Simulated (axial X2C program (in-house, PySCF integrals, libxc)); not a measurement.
Relativistic diatomic calculation, with input and output: RfLi

System: RfLi, single determinant with M_S = 3/2 and |Λ| = 0.
Method: BHandHLYP, spin-free X2C-1e, Rf dyall-cv3z, Li dyall-cv3z (cores contracted) (axial X2C program (in-house, PySCF integrals, libxc)).

## The input
```
{"zs": [104, 3], "q": 0, "bas": ["dyall-cv3z", "dyall-cv3z"], "levels": ["PBE0", "HF", "BHandHLYP"], "cc": true, "r0": 2.9, "thr": -1.0, "nmax": 90, "npts": 10, "nst": 2, "ntry": 6}
```

The line is the task of a batch: nuclear charges, charge, bases, the levels to run, a first guess of the distance and further settings. This report covers BHandHLYP without spin-orbit coupling. The log is that of the reference distance 3.114 Å.

Launched within a batch (the task file carries these settings):
```bash
python <driver script> task.json out
```

## Output
```
spin-free X2C-1e  BHandHLYP
basis functions 263  fitting functions 1149  grid points 5087
iter        total energy     max residual
   1     -38535.578420571     5.92e-01
   2     -38535.582963640     4.81e-03
   3     -38535.583034469     5.03e-02
   4     -38535.583304051     1.28e-02
   5     -38535.583351539     7.05e-04
   6     -38535.583370291     3.42e-03
   7     -38535.583372270     1.46e-03
   8     -38535.583373563     1.06e-04
   9     -38535.583373694     1.14e-04
  10     -38535.583373736     7.94e-05
  11     -38535.583373748     7.84e-06
  12     -38535.583373750     8.07e-06
converged
one-electron -52185.84539693  Coulomb 14214.52871680  exact exchange -303.56986916  xc functional -313.71650649  nuclear repulsion 53.01968202
```

## The points of the curve

```
R (Å)    E (hartree)  dipole (D; origin at the first atom, positive when the second is positive)  highest filled (eV)  lowest empty (eV)
2.834  −38535.584202                                                                        1.19                −3.94              −0.90
2.927  −38535.584334                                                                        1.23                −3.97              −0.94
3.021  −38535.584017                                                                        1.25                −3.99              −0.97
3.114  −38535.583374                                                                        1.25                −4.00              −1.00
3.223  −38535.582373                                                                        1.22                −4.03              −1.04
```

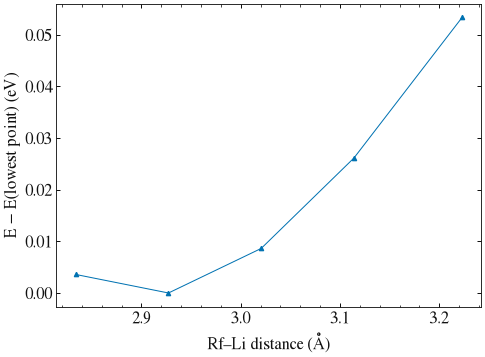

*Energy at 5 bond lengths, for one set of occupations held fixed; the line joins the points.*

The lowest point is at 2.93 Å; the points are too few or too rough near it for spectroscopic constants. The lowest point lies 0.36 eV below Rf + Li.

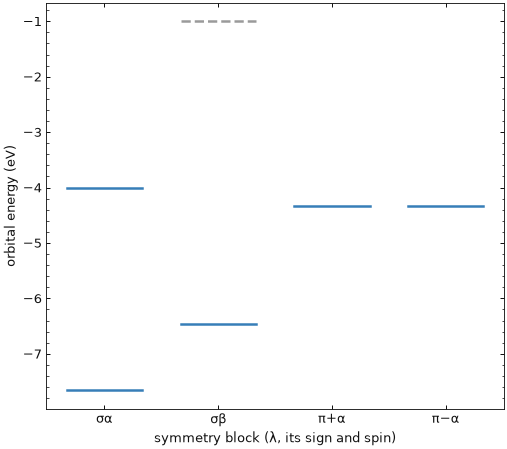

*Orbital energies near the frontier at 3.11 Å, filled (solid) and empty (dashed); a label such as π−α means λ = −1 and α spin.*

The highest filled orbital (σα; 38 % Li s, 36 % Rf p) lies at −4.00 eV, the lowest empty one (σβ; 53 % Li s, 29 % Rf p) at −1.00 eV.

## Results in brief

```
                    quantity                                                                 value
                     outcome                                                             converged
largest ⟨S²⟩ along the curve                                                                  3.76
                    hardware  1 thread of Arm Neoverse V1, 24 GiB of memory available, shared host
                   wall time                                                                  14 s
                 peak memory                                                              0.54 GiB
```

## Notes

To bear in mind: 5 of the 10 points asked for were kept.
